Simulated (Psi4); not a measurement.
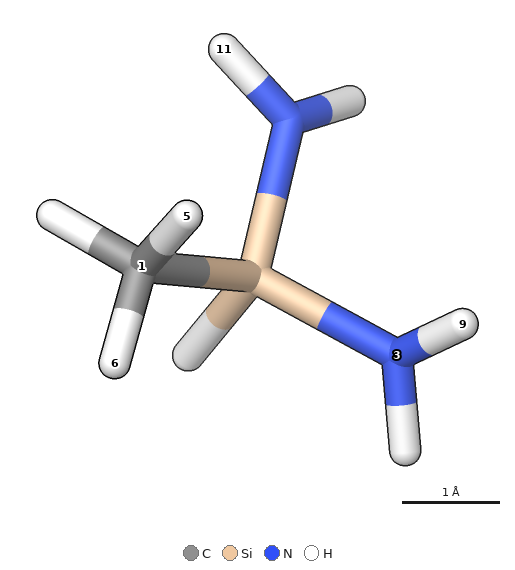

**Figure 1.** The input geometry (stick view, seen at a tilt; atoms are numbered from 1 in the order of the input).

**Run report: CH8N2Si, single-point calculation**

The run: single-point calculation of CH8N2Si. Method and program: HF/def2-TZVP, RHF (Psi4 1.11).

The geometry comes from this level: PBE0-D4/def2-TZVP.

## Input file (calc.in)
```
memory 1600 MB

molecule {
  0 1
  C     -0.816400     1.260400    -0.464600
  Si    -0.142300    -0.286000     0.337500
  N      1.339400    -0.148600     1.187800
  N      0.123800    -1.399000    -0.942100
  H     -0.114400     1.661900    -1.200200
  H     -0.998500     2.031900     0.287800
  H     -1.765600     1.064900    -0.972800
  H     -1.106700    -0.713400     1.397800
  H      2.189600     0.134100     0.728900
  H      1.351600     0.061000     2.171200
  H     -0.478300    -1.407200    -1.748500
  H      0.494800    -2.315000    -0.748900
  units angstrom
  symmetry c1
}

set {
  basis    def2-TZVP
  scf_type df
  guess    gwh
}

e, wfn = energy("scf", return_wfn=True)
```

Command:
```bash
psi4 -i calc.in -o calc.out -n 1
```

## Output
```
Psi4 1.11 release

   => Loading Basis Set <=

    Name: DEF2-TZVP
    Role: ORBITAL
    Keyword: BASIS

         ---------------------------------------------------------
                                   SCF
                              RHF Reference
                        1 Threads,   1525 MiB Core
         ---------------------------------------------------------

  ==> Geometry <==

    Molecular point group: c1
    Full point group: C1

    Geometry (in Angstrom), charge = 0, multiplicity = 1:

       Center              X                  Y                   Z               Mass
    ------------   -----------------  -----------------  -----------------  -----------------
         C           -0.898988997369     1.444835254511    -0.559571939258    12.000000000000
         SI          -0.224888997369    -0.101564745489     0.242528060742    27.976926534650
         N            1.256811002631     0.035835254511     1.092828060742    14.003074004430
         N            0.041211002631    -1.214564745489    -1.037071939258    14.003074004430
         H           -0.196988997369     1.846335254511    -1.295171939258     1.007825032230
         H           -1.081088997369     2.216335254511     0.192828060742     1.007825032230
         H           -1.848188997369     1.249335254511    -1.067771939258     1.007825032230
         H           -1.189288997369    -0.528964745489     1.302828060742     1.007825032230
         H            2.107011002631     0.318535254511     0.633928060742     1.007825032230
         H            1.269011002631     0.245435254511     2.076228060742     1.007825032230
         H           -0.560888997369    -1.222764745489    -1.843471939258     1.007825032230
         H            0.412211002631    -2.130564745489    -0.843871939258     1.007825032230

  Running in c1 symmetry.

  Rotational constants: A =      0.21378  B =      0.18240  C =      0.11475 [cm^-1]
  Rotational constants: A =   6409.02479  B =   5468.31408  C =   3439.99384 [MHz]
  Nuclear repulsion =  182.049229386994000

  Charge       = 0
  Multiplicity = 1
  Electrons    = 42
  Nalpha       = 21
  Nbeta        = 21

  ==> Algorithm <==

  SCF Algorithm Type is DF.
  DIIS enabled.
  MOM disabled.
  Fractional occupation disabled.
  Guess Type is GWH.
  Energy threshold   = 1.00e-06
  Density threshold  = 1.00e-06
  Integral threshold = 1.00e-12

  ==> Primary Basis <==

  Basis Set: DEF2-TZVP
    Blend: DEF2-TZVP
    Number of shells: 78
    Number of basis functions: 178
    Number of Cartesian functions: 198
    Spherical Harmonics?: true
    Max angular momentum: 3

   => Loading Basis Set <=

    Name: (DEF2-TZVP AUX)
    Role: JKFIT
    Keyword: DF_BASIS_SCF

  ==> Integral Setup <==

  DFHelper Memory: AOs need 0.125 GiB; user supplied 1.118 GiB.
  SCF_SUBTYPE=INCORE selected. In-core MEM_DF algorithm will be used.
  Using in-core AOs.

  ==> MemDFJK: Density-Fitted J/K Matrices <==

    J tasked:                   Yes
    K tasked:                   Yes
    wK tasked:                   No
    Memory [MiB]:              1144
    Algorithm:                 Core
    Schwarz Cutoff:           1E-12
    Mask sparsity (%):       1.4581
    Fitting Condition:        1E-10

   => Auxiliary Basis Set <=

  Basis Set: (DEF2-TZVP AUX)
    Blend: DEF2-UNIVERSAL-JKFIT
    Number of shells: 161
    Number of basis functions: 501
    Number of Cartesian functions: 590
    Spherical Harmonics?: true
    Max angular momentum: 4

  Minimum eigenvalue in the overlap matrix is 7.8980740334E-04.
  Reciprocal condition number of the overlap matrix is 1.0868278780E-04.
    Using symmetric orthogonalization.

  ==> Pre-Iterations <==

  SCF Guess: Generalized Wolfsberg-Helmholtz applied to core Hamiltonian.

   -------------------------------------------------------
    Irrep   Nso     Nmo     Nalpha   Nbeta   Ndocc  Nsocc
   -------------------------------------------------------
     A        178     178      21      21      21       0
   -------------------------------------------------------
    Total     178     178      21      21      21       0
   -------------------------------------------------------

  ==> Iterations <==

                           Total Energy        Delta E     RMS |[F,P]|

   @DF-RHF iter   1:  -421.59543542425803   -4.21595e+02   8.00662e-02 ADIIS/DIIS
   @DF-RHF iter   2:  -414.66309428180114    6.93234e+00   2.51989e-02 ADIIS/DIIS
   @DF-RHF iter   3:  -416.56483643198413   -1.90174e+00   2.63508e-02 ADIIS/DIIS
   @DF-RHF iter   4:  -439.64492298176435   -2.30801e+01   6.82451e-03 ADIIS/DIIS
   @DF-RHF iter   5:  -440.44571181689804   -8.00789e-01   1.85992e-03 ADIIS/DIIS
   @DF-RHF iter   6:  -440.50355861007120   -5.78468e-02   4.57574e-04 ADIIS/DIIS
   @DF-RHF iter   7:  -440.50880667652302   -5.24807e-03   1.80356e-04 ADIIS/DIIS
   @DF-RHF iter   8:  -440.50959364234342   -7.86966e-04   4.16156e-05 DIIS
   @DF-RHF iter   9:  -440.50964322086213   -4.95785e-05   1.49500e-05 DIIS
   @DF-RHF iter  10:  -440.50964791491083   -4.69405e-06   3.52561e-06 DIIS
   @DF-RHF iter  11:  -440.50964841064325   -4.95732e-07   7.62696e-07 DIIS
  Energy and wave function converged.

  ==> Post-Iterations <==

    Orbital Energies [Eh]
    ---------------------

    Doubly Occupied:

       1A    -68.760829     2A    -15.520410     3A    -15.519831
       4A    -11.190113     5A     -6.106333     6A     -4.213776
       7A     -4.213533     8A     -4.213213     9A     -1.136583
      10A     -1.109149    11A     -0.932102    12A     -0.693291
      13A     -0.651982    14A     -0.646205    15A     -0.566890
      16A     -0.553638    17A     -0.534128    18A     -0.501076
      19A     -0.458649    20A     -0.400226    21A     -0.384113

    Virtual:

      22A      0.131874    23A      0.148450    24A      0.157334
      25A      0.187056    26A      0.203393    27A      0.220843
      28A      0.231652    29A      0.240063    30A      0.247258
      31A      0.255178    32A      0.276814    33A      0.334673
      34A      0.345267    35A      0.362985    36A      0.382536
      37A      0.404395    38A      0.436109    39A      0.443702
      40A      0.459374    41A      0.467495    42A      0.498391
      43A      0.544299    44A      0.556980    45A      0.571972
      46A      0.589387    47A      0.636532    48A      0.652581
      49A      0.657442    50A      0.673291    51A      0.676289
      52A      0.690730    53A      0.704910    54A      0.716404
      55A      0.732329    56A      0.752823    57A      0.795407
      58A      0.827917    59A      0.843066    60A      0.886164
      61A      0.900716    62A      0.994520    63A      1.006420
      64A      1.082717    65A      1.142800    66A      1.191969
      67A      1.201610    68A      1.258443    69A      1.261566
      70A      1.277854    71A      1.295975    72A      1.319535
      73A      1.395878    74A      1.425307    75A      1.445911
      76A      1.457400    77A      1.480097    78A      1.531990
      79A      1.563127    80A      1.564691    81A      1.641394
      82A      1.690401    83A      1.717271    84A      1.743742
      85A      1.756269    86A      1.796559    87A      1.800206
      88A      1.831630    89A      1.841820    90A      1.864990
      91A      1.872295    92A      1.901656    93A      1.921259
      94A      1.938347    95A      1.998190    96A      2.007060
      97A      2.038289    98A      2.159494    99A      2.174770
     100A      2.185411   101A      2.233014   102A      2.233340
     103A      2.263947   104A      2.306072   105A      2.336626
     106A      2.359517   107A      2.371926   108A      2.380038
     109A      2.429990   110A      2.568921   111A      2.588292
     112A      2.650291   113A      2.678182   114A      2.696725
     115A      2.704903   116A      2.737362   117A      2.770899
     118A      2.781455   119A      2.787532   120A      2.819499
     121A      2.841760   122A      2.899943   123A      2.909925
     124A      2.933787   125A      2.979016   126A      3.013422
     127A      3.019900   128A      3.137883   129A      3.192727
     130A      3.230243   131A      3.287925   132A      3.450079
     133A      3.475291   134A      3.495908   135A      3.583466
     136A      3.610812   137A      3.673679   138A      3.679153
     139A      3.699548   140A      3.754649   141A      3.776579
     142A      3.924680   143A      3.952302   144A      3.977868
     145A      4.514377   146A      4.540699   147A      4.567469
     148A      4.599140   149A      4.628227   150A      4.648624
     151A      4.692162   152A      4.724939   153A      4.743325
     154A      4.772058   155A      4.787843   156A      4.854307
     157A      4.927239   158A      5.139728   159A      5.146504
     160A      5.189222   161A      5.282697   162A      5.300672
     163A      5.352866   164A      5.490793   165A      5.509960
     166A      5.514595   167A      5.521875   168A      5.737589
     169A      5.763249   170A      6.147235   171A      6.155911
     172A      6.926347   173A      7.251503   174A      7.361655
     175A     12.549130   176A     23.335774   177A     33.059550
     178A     33.119482

    Final Occupation by Irrep:
              A
    DOCC [    21 ]
    NA   [    21 ]
    NB   [    21 ]

  @DF-RHF Final Energy:  -440.50964841064325

   => Energetics <=

    Nuclear Repulsion Energy =            182.0492293869939999
    One-Electron Energy =                -968.5055882166018364
    Two-Electron Energy =                 345.9467104189645283
    Total Energy =                       -440.5096484106432513

Computation Completed

Properties will be evaluated at   0.000000,   0.000000,   0.000000 [a0]

Properties computed using the SCF density matrix

 Multipole Moments:

 ------------------------------------------------------------------------------------
     Multipole            Electronic (a.u.)      Nuclear  (a.u.)        Total (a.u.)
 ------------------------------------------------------------------------------------

 L = 1.  Multiply by 2.5417464519 to convert [e a0] to [Debye]
 Dipole X            :          1.1425268           -1.0288385            0.1136883
 Dipole Y            :         -1.8291924            1.8702255            0.0410330
 Dipole Z            :          0.6782728           -0.7865445           -0.1082717
 Magnitude           :                                                    0.1622698

 ------------------------------------------------------------------------------------

	total time  =          1 seconds =       0.02 minutes

    Psi4 run time: 0:00:01.50
```

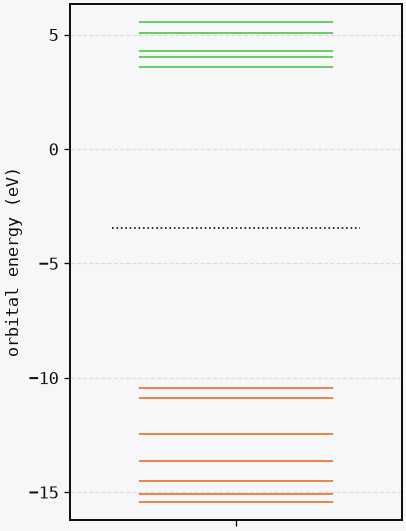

**Figure 2.** Orbital energies near the frontier; the dotted line parts filled from empty levels, and levels within 0.02 eV of each other stand side by side. Highest filled −10.45 eV, lowest empty 3.59 eV, 14.04 eV apart.

## Results in brief

| quantity | value |
| --- | --- |
| outcome | converged |
| total energy | −440.509648 hartree |
| basis functions | 178 |
| HOMO | −10.45 eV |
| LUMO | 3.59 eV |
| dipole moment | 0.41 D |
| hardware | 1 thread of AMD EPYC (Zen 5), 16 GiB of memory available, shared host |
| wall time | 2 s |
| peak memory | 0.34 GiB |
